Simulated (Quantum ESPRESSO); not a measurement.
# ZrN(001), stepped through the number of layers, part 6 of 8

What law, if any, do the results for ZrN(001) follow against the number of layers?

Quantum ESPRESSO 7.5; plane-wave DFT, PBE, GBRV ultrasoft pseudopotentials.

So far. Step 5 (Ground state, 3 layers): Inside the slab this potential holds the local part of the pseudopotentials, which can be repulsive at the nuclei; only its value in the vacuum has a meaning of its own. Step 6 (Relaxing the ions, 4 layers): The relaxation lowers the energy by 32 meV an atom.

## 7. Self-consistent run, 4 layers

m1.esm.in reads:

```
&control
  prefix = 'm1.esm'
  outdir = './out'
  pseudo_dir = './pseudo'
  calculation = 'scf'
  tprnfor = .true.
/
&system
  ibrav = 0
  nat = 8
  ntyp = 2
  ecutwfc = 40
  ecutrho = 200
  occupations = 'smearing'
  smearing = 'mv'
  degauss = 0.02
  assume_isolated = 'esm'
  esm_bc = 'bc1'
/
&electrons
  conv_thr = 1e-08
  mixing_beta = 0.25
  electron_maxstep = 160
  mixing_mode = 'local-TF'
  mixing_ndim = 12
/
ATOMIC_SPECIES
  Zr  91.2240  zr_pbe_v1.uspp.F.UPF
  N   14.0070  n_pbe_v1.2.uspp.F.UPF
CELL_PARAMETERS angstrom
  3.24679506600000 0.00000000000000 0.00000000000000
  0.00000000000000 3.24679506600000 0.00000000000000
  0.00000000000000 0.00000000000000 22.88737381617391
ATOMIC_POSITIONS crystal
  Zr  0.000000000000 0.000000000000 -0.145608959300
  N   0.500000000000 0.500000000000 -0.152261476500
  Zr  0.500000000000 0.500000000000 -0.048918347300
  N   0.000000000000 0.000000000000 -0.051844383500
  Zr  0.000000000000 0.000000000000 0.048918347300
  N   0.500000000000 0.500000000000 0.051844383500
  Zr  0.500000000000 0.500000000000 0.145608959300
  N   0.000000000000 0.000000000000 0.152261476500
K_POINTS automatic
  10 10 1 0 0 0
```

Run with:

```bash
$ OMP_NUM_THREADS=1 mpirun -n 4 pw.x -nk 4 -in m1.esm.in > m1.esm.out
```

The log of the run:

```text
[banner, memory and clock lines left out]
Program PWSCF v.7.5 starts
[...]
Message from routine setup:
[...]
number of electrons       =        68.00
     number of Kohn-Sham states=           41
     kinetic-energy cutoff     =      40.0000  Ry
     charge density cutoff     =     200.0000  Ry
[...]
number of k points=    21  Marzari-Vanderbilt smearing, width (Ry)=  0.0200
[...]
Dense  grid:    77819 G-vectors     FFT dimensions: (  30,  30, 200)
[...]
negative rho (up, down):  2.461E-01 0.000E+00
     Starting wfcs are   68 randomized atomic wfcs
[...]
negative rho (up, down):  2.448E-01 0.000E+00
[...]
estimated scf accuracy    <       3.11501635 Ry
[...]
negative rho (up, down):  2.432E-01 0.000E+00
[...]
estimated scf accuracy    <       2.10429946 Ry
[...]
negative rho (up, down):  2.435E-01 0.000E+00
[...]
estimated scf accuracy    <       1.46527200 Ry
[...]
negative rho (up, down):  2.553E-01 0.000E+00
[...]
estimated scf accuracy    <       1.26965949 Ry
[...]
negative rho (up, down):  2.640E-01 0.000E+00
[...]
estimated scf accuracy    <       3.47360777 Ry
[...]
negative rho (up, down):  2.609E-01 0.000E+00
[...]
estimated scf accuracy    <       4.11455670 Ry
[...]
negative rho (up, down):  2.569E-01 0.000E+00
[...]
estimated scf accuracy    <       0.63399027 Ry
[...]
negative rho (up, down):  2.613E-01 0.000E+00
[...]
estimated scf accuracy    <       0.06414245 Ry
[...]
negative rho (up, down):  2.578E-01 0.000E+00
[...]
estimated scf accuracy    <       1.08783092 Ry
[...]
negative rho (up, down):  2.570E-01 0.000E+00
[...]
estimated scf accuracy    <       0.71704457 Ry
[...]
negative rho (up, down):  2.506E-01 0.000E+00
[...]
estimated scf accuracy    <       0.13308260 Ry
[...]
negative rho (up, down):  2.680E-01 0.000E+00
[...]
estimated scf accuracy    <       0.08175000 Ry
[...]
negative rho (up, down):  2.704E-01 0.000E+00
[...]
estimated scf accuracy    <       0.29068774 Ry
[...]
negative rho (up, down):  2.825E-01 0.000E+00
[...]
estimated scf accuracy    <       0.11973445 Ry
[...]
negative rho (up, down):  2.748E-01 0.000E+00
[...]
estimated scf accuracy    <       0.29436053 Ry
[...]
negative rho (up, down):  2.752E-01 0.000E+00
[...]
estimated scf accuracy    <       0.08659319 Ry
[...]
negative rho (up, down):  2.569E-01 0.000E+00
[...]
estimated scf accuracy    <       0.02035048 Ry
[...]
negative rho (up, down):  2.569E-01 0.000E+00
[...]
estimated scf accuracy    <       0.10724629 Ry
[...]
negative rho (up, down):  2.588E-01 0.000E+00
[...]
estimated scf accuracy    <       0.04471811 Ry
[...]
negative rho (up, down):  2.562E-01 0.000E+00
[...]
estimated scf accuracy    <       0.06722588 Ry
[...]
negative rho (up, down):  2.565E-01 0.000E+00
[...]
estimated scf accuracy    <       0.00370773 Ry
[...]
negative rho (up, down):  2.566E-01 0.000E+00
[...]
estimated scf accuracy    <       0.00053435 Ry
[...]
negative rho (up, down):  2.564E-01 0.000E+00
[...]
estimated scf accuracy    <       0.00015943 Ry
[...]
negative rho (up, down):  2.546E-01 0.000E+00
[...]
estimated scf accuracy    <       0.00014142 Ry
[...]
negative rho (up, down):  2.546E-01 0.000E+00
[...]
estimated scf accuracy    <       0.00001068 Ry
[...]
negative rho (up, down):  2.545E-01 0.000E+00
[...]
estimated scf accuracy    <       0.00002973 Ry
[...]
negative rho (up, down):  2.545E-01 0.000E+00
[...]
estimated scf accuracy    <       0.00001137 Ry
[...]
negative rho (up, down):  2.545E-01 0.000E+00
[...]
estimated scf accuracy    <       0.00000266 Ry
[...]
negative rho (up, down):  2.545E-01 0.000E+00
[...]
estimated scf accuracy    <       0.00000053 Ry
[...]
negative rho (up, down):  2.545E-01 0.000E+00
[...]
estimated scf accuracy    <       0.00000008 Ry
[...]
negative rho (up, down):  2.545E-01 0.000E+00
[...]
estimated scf accuracy    <       0.00000017 Ry
[...]
negative rho (up, down):  2.545E-01 0.000E+00
[...]
estimated scf accuracy    <       0.00000004 Ry
[...]
negative rho (up, down):  2.545E-01 0.000E+00
[...]
estimated scf accuracy    <       0.00000016 Ry
[...]
negative rho (up, down):  2.545E-01 0.000E+00
[...]
estimated scf accuracy    <       0.00000014 Ry
[...]
negative rho (up, down):  2.545E-01 0.000E+00
[...]
estimated scf accuracy    <       0.00000011 Ry
[...]
negative rho (up, down):  2.545E-01 0.000E+00
[...]
estimated scf accuracy    <       0.00000014 Ry
[...]
negative rho (up, down):  2.545E-01 0.000E+00
[...]
estimated scf accuracy    <       0.00000013 Ry
[...]
negative rho (up, down):  2.545E-01 0.000E+00
[...]
estimated scf accuracy    <       0.00000015 Ry
[...]
negative rho (up, down):  2.545E-01 0.000E+00
[...]
estimated scf accuracy    <       0.00000009 Ry
[...]
negative rho (up, down):  2.545E-01 0.000E+00
[...]
estimated scf accuracy    <       0.00000018 Ry
[...]
negative rho (up, down):  2.545E-01 0.000E+00
[...]
estimated scf accuracy    <       0.00000022 Ry
[...]
negative rho (up, down):  2.545E-01 0.000E+00
[...]
estimated scf accuracy    <       0.00000004 Ry
[...]
negative rho (up, down):  2.545E-01 0.000E+00
[...]
the Fermi energy is    -2.1662 ev
!    total energy              =    -478.06812239 Ry
     estimated scf accuracy    <          4.5E-09 Ry
     smearing contrib. (-TS)   =      -0.00189895 Ry
     internal energy E=F+TS    =    -478.06622344 Ry
[...]
one-electron contribution =    8579.44492520 Ry
     hartree contribution      =   -4296.79610192 Ry
     xc contribution           =     -93.02428237 Ry
     ewald contribution        =   -4667.69076434 Ry
     convergence has been achieved in  43 iterations
     negative rho (up, down):  2.545E-01 0.000E+00
[...]
Total force =     0.001636     Total SCF correction =     0.000237
[...]
```

Run time: 3.5 min. Hardware: 4 MPI ranks of Arm Neoverse V1, shared host; peak memory 0.7 GiB; 14 min of CPU time.

Numbers from this step:

- free energy: -6504.4482 eV
- Fermi energy: -2.166 eV
- vacuum line at the lower end of the cell, over the Fermi level: 2.166 eV
- vacuum line at the upper end of the cell, over the Fermi level: 2.166 eV

Inside the slab this potential holds the local part of the pseudopotentials, which can be repulsive at the nuclei; only its value in the vacuum has a meaning of its own.

## 8. Relaxing the ions, 8 layers

System of this step: ZrN(001), 8 layers. The cell holds 16 atoms: 8 Zr and 8 N. Its edges and angles: a = 3.247 Å, b = 3.247 Å, c = 32.082 Å, α = 90.0°, β = 90.0°, γ = 90.0°. It derives from ZrN. Vacuum lies along c.

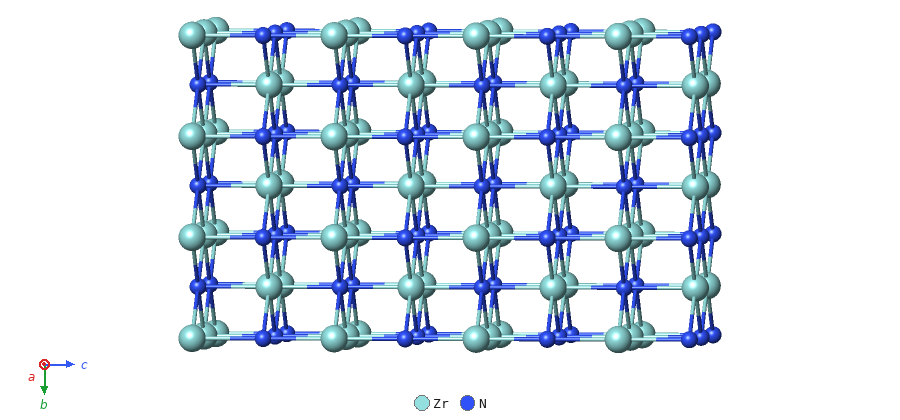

The cell of this step (zirconium light teal, nitrogen blue). 2×3×1 cells are drawn. Some periodic images of atoms are drawn too.

m5.relax.in reads:

```
&control
  prefix = 'm5.relax'
  outdir = './out'
  pseudo_dir = './pseudo'
  nstep = 40
  forc_conv_thr = 0.001
  calculation = 'relax'
/
&system
  ibrav = 0
  nat = 16
  ntyp = 2
  ecutwfc = 40
  ecutrho = 200
  occupations = 'smearing'
  smearing = 'mv'
  degauss = 0.02
/
&electrons
  conv_thr = 1e-08
  mixing_beta = 0.4
  electron_maxstep = 120
  mixing_mode = 'local-TF'
/
&ions
/
ATOMIC_SPECIES
  Zr  91.2240  zr_pbe_v1.uspp.F.UPF
  N   14.0070  n_pbe_v1.2.uspp.F.UPF
CELL_PARAMETERS angstrom
  3.24679506600000 0.00000000000000 0.00000000000000
  0.00000000000000 3.24679506600000 0.00000000000000
  0.00000000000000 0.00000000000000 32.08230128817391
ATOMIC_POSITIONS crystal
  Zr  0.000000000000 0.000000000000 0.249221183801
  N   0.500000000000 0.500000000000 0.249221183801
  Zr  0.500000000000 0.500000000000 0.320872274143
  N   0.000000000000 0.000000000000 0.320872274143
  Zr  0.000000000000 0.000000000000 0.392523364486 0 0 0
  N   0.500000000000 0.500000000000 0.392523364486 0 0 0
  Zr  0.500000000000 0.500000000000 0.464174454829 0 0 0
  N   0.000000000000 0.000000000000 0.464174454829 0 0 0
  Zr  0.000000000000 0.000000000000 0.535825545171 0 0 0
  N   0.500000000000 0.500000000000 0.535825545171 0 0 0
  Zr  0.500000000000 0.500000000000 0.607476635514 0 0 0
  N   0.000000000000 0.000000000000 0.607476635514 0 0 0
  Zr  0.000000000000 0.000000000000 0.679127725857
  N   0.500000000000 0.500000000000 0.679127725857
  Zr  0.500000000000 0.500000000000 0.750778816199
  N   0.000000000000 0.000000000000 0.750778816199
K_POINTS automatic
  10 10 1 0 0 0
```

Run with:

```bash
$ OMP_NUM_THREADS=1 mpirun -n 4 pw.x -nk 4 -in m5.relax.in > m5.relax.out
```

The log of the run:

```text
[banner, memory and clock lines left out]
Program PWSCF v.7.5 starts
[...]
Message from routine setup:
[...]
number of electrons       =       136.00
     number of Kohn-Sham states=           82
     kinetic-energy cutoff     =      40.0000  Ry
     charge density cutoff     =     200.0000  Ry
[...]
number of k points=    21  Marzari-Vanderbilt smearing, width (Ry)=  0.0200
[...]
Dense  grid:   109001 G-vectors     FFT dimensions: (  30,  30, 288)
[...]
negative rho (up, down):  4.853E-01 0.000E+00
     Starting wfcs are  136 randomized atomic wfcs
[...]
negative rho (up, down):  4.811E-01 0.000E+00
[...]
estimated scf accuracy    <       7.04265254 Ry
[...]
negative rho (up, down):  4.843E-01 0.000E+00
[...]
estimated scf accuracy    <       2.68972822 Ry
[...]
negative rho (up, down):  5.020E-01 0.000E+00
[...]
estimated scf accuracy    <       0.74505608 Ry
[...]
negative rho (up, down):  5.231E-01 0.000E+00
[...]
estimated scf accuracy    <       0.39253368 Ry
[...]
negative rho (up, down):  5.023E-01 0.000E+00
[...]
estimated scf accuracy    <       0.18123975 Ry
[...]
negative rho (up, down):  5.035E-01 0.000E+00
[...]
estimated scf accuracy    <       0.17143914 Ry
[...]
negative rho (up, down):  5.009E-01 0.000E+00
[...]
estimated scf accuracy    <       0.12838411 Ry
[...]
negative rho (up, down):  5.064E-01 0.000E+00
[...]
estimated scf accuracy    <       0.10989333 Ry
[...]
negative rho (up, down):  5.155E-01 0.000E+00
[...]
estimated scf accuracy    <       0.01864841 Ry
[...]
negative rho (up, down):  5.112E-01 0.000E+00
[...]
estimated scf accuracy    <       0.01661864 Ry
[...]
negative rho (up, down):  5.383E-01 0.000E+00
[...]
estimated scf accuracy    <       0.01426470 Ry
[...]
negative rho (up, down):  5.045E-01 0.000E+00
[...]
estimated scf accuracy    <       0.10470663 Ry
[...]
negative rho (up, down):  5.036E-01 0.000E+00
[...]
estimated scf accuracy    <       0.04152574 Ry
[...]
negative rho (up, down):  5.033E-01 0.000E+00
[...]
estimated scf accuracy    <       0.02271001 Ry
[...]
negative rho (up, down):  5.032E-01 0.000E+00
[...]
estimated scf accuracy    <       0.00530706 Ry
[...]
negative rho (up, down):  5.029E-01 0.000E+00
[...]
estimated scf accuracy    <       0.00041183 Ry
[...]
negative rho (up, down):  5.028E-01 0.000E+00
[...]
estimated scf accuracy    <       0.00079972 Ry
[...]
negative rho (up, down):  5.028E-01 0.000E+00
[...]
estimated scf accuracy    <       0.00005678 Ry
[...]
negative rho (up, down):  5.029E-01 0.000E+00
[...]
estimated scf accuracy    <       0.00004097 Ry
[...]
negative rho (up, down):  5.029E-01 0.000E+00
[...]
estimated scf accuracy    <       0.00001555 Ry
[...]
negative rho (up, down):  5.028E-01 0.000E+00
[...]
estimated scf accuracy    <       0.00001966 Ry
[...]
negative rho (up, down):  5.027E-01 0.000E+00
[...]
estimated scf accuracy    <       0.00000310 Ry
[...]
negative rho (up, down):  5.028E-01 0.000E+00
[...]
estimated scf accuracy    <       0.00000334 Ry
[...]
negative rho (up, down):  5.029E-01 0.000E+00
[...]
estimated scf accuracy    <       0.00000102 Ry
[...]
negative rho (up, down):  5.029E-01 0.000E+00
[...]
estimated scf accuracy    <       0.00000027 Ry
[...]
negative rho (up, down):  5.028E-01 0.000E+00
[...]
estimated scf accuracy    <       0.00000018 Ry
[...]
negative rho (up, down):  5.028E-01 0.000E+00
[...]
estimated scf accuracy    <       0.00000013 Ry
[...]
negative rho (up, down):  5.028E-01 0.000E+00
[...]
estimated scf accuracy    <       0.00000013 Ry
[...]
negative rho (up, down):  5.028E-01 0.000E+00
[...]
estimated scf accuracy    <       0.00000002 Ry
[...]
negative rho (up, down):  5.028E-01 0.000E+00
[...]
estimated scf accuracy    <       0.00000002 Ry
[...]
negative rho (up, down):  5.028E-01 0.000E+00
[...]
the Fermi energy is     9.2236 ev
!    total energy              =    -956.25628460 Ry
     estimated scf accuracy    <          3.3E-09 Ry
     smearing contrib. (-TS)   =      -0.00323102 Ry
     internal energy E=F+TS    =    -956.25305357 Ry
[...]
one-electron contribution =  -11558.71767626 Ry
     hartree contribution      =    5821.87106022 Ry
     xc contribution           =    -186.16340817 Ry
     ewald contribution        =    4966.75697063 Ry
     convergence has been achieved in  31 iterations
     negative rho (up, down):  5.028E-01 0.000E+00
[...]
Total force =     0.119104     Total SCF correction =     0.000026
[...]
negative rho (up, down):  5.042E-01 0.000E+00
[...]
negative rho (up, down):  5.042E-01 0.000E+00
[...]
estimated scf accuracy    <       0.00229274 Ry
[...]
negative rho (up, down):  5.042E-01 0.000E+00
[...]
estimated scf accuracy    <       0.00116122 Ry
[...]
negative rho (up, down):  5.041E-01 0.000E+00
[...]
estimated scf accuracy    <       0.00028155 Ry
[...]
negative rho (up, down):  5.041E-01 0.000E+00
[...]
estimated scf accuracy    <       0.00006519 Ry
[...]
negative rho (up, down):  5.041E-01 0.000E+00
[...]
estimated scf accuracy    <       0.00003381 Ry
[...]
negative rho (up, down):  5.041E-01 0.000E+00
[...]
estimated scf accuracy    <       0.00001141 Ry
[...]
negative rho (up, down):  5.042E-01 0.000E+00
[...]
estimated scf accuracy    <       0.00000713 Ry
[...]
negative rho (up, down):  5.042E-01 0.000E+00
[...]
estimated scf accuracy    <       0.00000335 Ry
[...]
negative rho (up, down):  5.042E-01 0.000E+00
[...]
estimated scf accuracy    <       0.00000050 Ry
[...]
negative rho (up, down):  5.043E-01 0.000E+00
[...]
estimated scf accuracy    <       0.00000005 Ry
[...]
negative rho (up, down):  5.043E-01 0.000E+00
[...]
estimated scf accuracy    <       0.00000001 Ry
[...]
negative rho (up, down):  5.043E-01 0.000E+00
[...]
the Fermi energy is     9.2864 ev
!    total energy              =    -956.26869948 Ry
     estimated scf accuracy    <          7.7E-09 Ry
     smearing contrib. (-TS)   =      -0.00223444 Ry
     internal energy E=F+TS    =    -956.26646504 Ry
[...]
one-electron contribution =  -11593.21457276 Ry
     hartree contribution      =    5839.48736078 Ry
     xc contribution           =    -186.20298605 Ry
     ewald contribution        =    4983.66373299 Ry
     convergence has been achieved in  12 iterations
     negative rho (up, down):  5.043E-01 0.000E+00
[...]
Total force =     0.087615     Total SCF correction =     0.000188
[...]
negative rho (up, down):  5.007E-01 0.000E+00
[...]
negative rho (up, down):  5.007E-01 0.000E+00
[...]
estimated scf accuracy    <       0.00503158 Ry
[...]
negative rho (up, down):  5.008E-01 0.000E+00
[...]
estimated scf accuracy    <       0.00200697 Ry
[...]
negative rho (up, down):  5.007E-01 0.000E+00
[...]
estimated scf accuracy    <       0.00003583 Ry
[...]
negative rho (up, down):  5.007E-01 0.000E+00
[...]
estimated scf accuracy    <       0.00000638 Ry
[...]
negative rho (up, down):  5.007E-01 0.000E+00
[...]
estimated scf accuracy    <       0.00000406 Ry
[...]
negative rho (up, down):  5.007E-01 0.000E+00
[...]
estimated scf accuracy    <       0.00000148 Ry
[...]
negative rho (up, down):  5.008E-01 0.000E+00
[...]
estimated scf accuracy    <       0.00000144 Ry
[...]
negative rho (up, down):  5.009E-01 0.000E+00
[...]
estimated scf accuracy    <       0.00000070 Ry
[...]
negative rho (up, down):  5.009E-01 0.000E+00
[...]
estimated scf accuracy    <       0.00000015 Ry
[...]
negative rho (up, down):  5.009E-01 0.000E+00
[...]
estimated scf accuracy    <       0.00000002 Ry
[...]
negative rho (up, down):  5.009E-01 0.000E+00
[...]
the Fermi energy is     9.2789 ev
!    total energy              =    -956.27707388 Ry
     estimated scf accuracy    <          4.9E-09 Ry
     smearing contrib. (-TS)   =      -0.00135768 Ry
     internal energy E=F+TS    =    -956.27571620 Ry
[...]
one-electron contribution =  -11632.33949000 Ry
     hartree contribution      =    5859.10908824 Ry
     xc contribution           =    -186.24421655 Ry
     ewald contribution        =    5003.19890211 Ry
     convergence has been achieved in  11 iterations
     negative rho (up, down):  5.009E-01 0.000E+00
[...]
Total force =     0.040363     Total SCF correction =     0.000150
[...]
negative rho (up, down):  5.024E-01 0.000E+00
[...]
negative rho (up, down):  5.026E-01 0.000E+00
[...]
estimated scf accuracy    <       0.00661472 Ry
[...]
negative rho (up, down):  5.032E-01 0.000E+00
[...]
estimated scf accuracy    <       0.00300119 Ry
[...]
negative rho (up, down):  5.033E-01 0.000E+00
[...]
estimated scf accuracy    <       0.00009844 Ry
[...]
negative rho (up, down):  5.033E-01 0.000E+00
[...]
estimated scf accuracy    <       0.00003167 Ry
[...]
negative rho (up, down):  5.033E-01 0.000E+00
[...]
estimated scf accuracy    <       0.00001501 Ry
[...]
negative rho (up, down):  5.031E-01 0.000E+00
[...]
estimated scf accuracy    <       0.00000452 Ry
[...]
negative rho (up, down):  5.030E-01 0.000E+00
[...]
estimated scf accuracy    <       0.00000680 Ry
[...]
negative rho (up, down):  5.029E-01 0.000E+00
[...]
estimated scf accuracy    <       0.00000079 Ry
[...]
negative rho (up, down):  5.027E-01 0.000E+00
[...]
estimated scf accuracy    <       0.00000102 Ry
[...]
negative rho (up, down):  5.027E-01 0.000E+00
[...]
estimated scf accuracy    <       0.00000008 Ry
[...]
negative rho (up, down):  5.027E-01 0.000E+00
[...]
estimated scf accuracy    <       0.00000001 Ry
[...]
negative rho (up, down):  5.027E-01 0.000E+00
[...]
estimated scf accuracy    <          4.8E-10 Ry
[...]
negative rho (up, down):  5.036E-01 0.000E+00
[...]
estimated scf accuracy    <          5.5E-10 Ry
[...]
negative rho (up, down):  5.036E-01 0.000E+00
[...]
the Fermi energy is     9.1924 ev
!    total energy              =    -956.27937372 Ry
     estimated scf accuracy    <          7.0E-11 Ry
     smearing contrib. (-TS)   =      -0.00110870 Ry
     internal energy E=F+TS    =    -956.27826501 Ry
[...]
one-electron contribution =  -11688.71496542 Ry
     hartree contribution      =    5886.99200896 Ry
     xc contribution           =    -186.26890532 Ry
     ewald contribution        =    5031.71359676 Ry
     convergence has been achieved in   9 iterations
     negative rho (up, down):  5.036E-01 0.000E+00
[...]
```

Wall time 39 min (4 MPI ranks); peak memory 1.2 GiB.

The steps of the relaxation:

```csv
step,energy less that of the first step (eV),largest force (eV/Å)
1,0.0000,1.7587
2,-0.1689,1.3146
3,-0.2829,0.6057
4,-0.3067,0.2760
5,-0.3100,0.1627
6,-0.3121,0.0859
7,-0.3135,0.0663
8,-0.3139,0.0359
9,-0.3140,0.0363
10,-0.3141,0.0356
11,-0.3143,0.0259
12,-0.3144,0.0285
13,-0.3144,0.0241
```

The atoms that moved most (Å):

```csv
atom,dx,dy,dz,length
Zr15,0.000,0.000,-0.117,0.117
Zr1,0.000,0.000,0.117,0.117
N2,0.000,0.000,-0.062,0.062
N16,0.000,0.000,0.062,0.062
N4,0.000,0.000,-0.010,0.010
N14,0.000,0.000,0.010,0.010
Zr13,0.000,0.000,-0.010,0.010
Zr3,0.000,0.000,0.010,0.010
```

The relaxation lowers the energy by 20 meV an atom. On the free atoms the largest force ends at 0.024 eV/Å.

Numbers from this step:

- free energy: -13010.8440 eV
- Fermi energy: 9.196 eV

(Continued in part 7 of 8.)

[Logs are printed without paths, hosts, clocks, repeated set-up lines and the standing remarks that a program may print on its own settings, such as how far it seeks lower states.]

[Hosts, paths, dates, database ids (printed as entryN), source tags and the programs' standing remarks are cut or masked in the printed files.]

[Maps of the electrostatic potential energy from the unnamed code leave out the sawtooth potential of an applied field or a dipole correction, so their vacuum need not be flat; planar profiles and work functions include it.]
